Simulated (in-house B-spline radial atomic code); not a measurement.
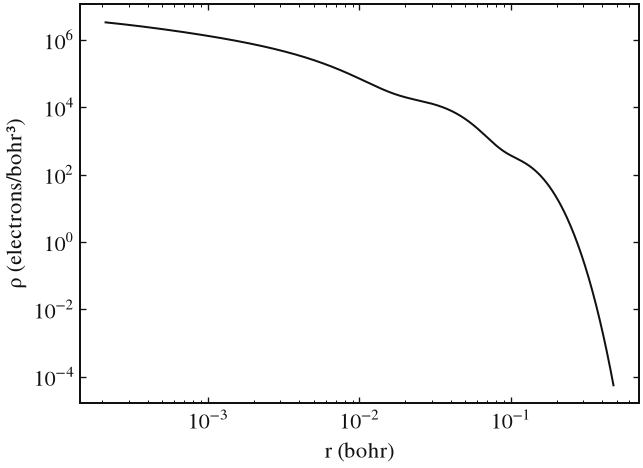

System: the americium ion Am⁸²⁺, configuration 1s1 2s2 2p6 3s2 3p2 (open shells shared over both j by 2j + 1). Computed with an in-house B-spline radial code: Dirac-Hartree-Fock, average of configuration, Fermi nucleus, basis-set limit.

The plot shows the electron density ρ(r) on a logarithmic scale.

Read the plot.

Answer. The density falls from 3.3×10⁶ electrons/bohr³ at the inner end (r = 0.00021 bohr) to 0.001 at r = 0.417 bohr, a common measure of the size of an atom or ion. The steps in the slope mark the shells; the radial density has its minima at 0.014 bohr.

Timing: the calculation behind this took 0.24 s of wall time on one thread (processor not recorded).
